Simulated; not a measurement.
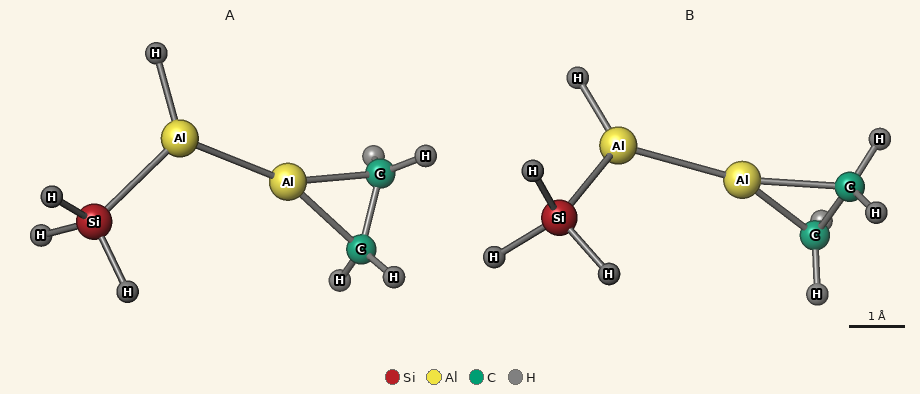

Two geometries of C2H8Al2Si (coarse preliminary run), drawn at one scale. One is the start of a relaxation, the other its converged end. Style: ball-and-stick. Shown at a tilt.

Computed with RKS PBE-D4/def2-SVP. Set-up: force threshold 0.03 eV/Å; at most 200 steps.

Which one is relaxed?

Structure B is the relaxed one. The start comes from a force field. An H atom moves most after the best rigid fit: 1.67 Å. By element the largest moves are H 1.67 Å, Al 0.93 Å, C 0.74 Å, Si 0.33 Å. Near-neighbour distances that change, for instance: Al–Si 2.296 → 2.463 Å, H–Si 1.440 → 1.511 Å, C–H 1.058 → 1.105 Å, C–C 1.468 → 1.515 Å. Bond angles that change, for instance: H–C–H 120.0° → 112.2°, Al–C–H 111.3° → 117.2°, Al–Al–C 160.6° → 155.4°. The energy falls by 20.0 kcal/mol in 16 geometry steps. Largest force component: 1.8 eV/Å at the start, 0.028 eV/Å at the end. The forces were under the threshold at step 13 (counted from 0), but the run went on from there.

Timing: the run behind this (13 atoms in its input) took 29 s of wall time on 4 threads (processor not recorded). The program was a development build.
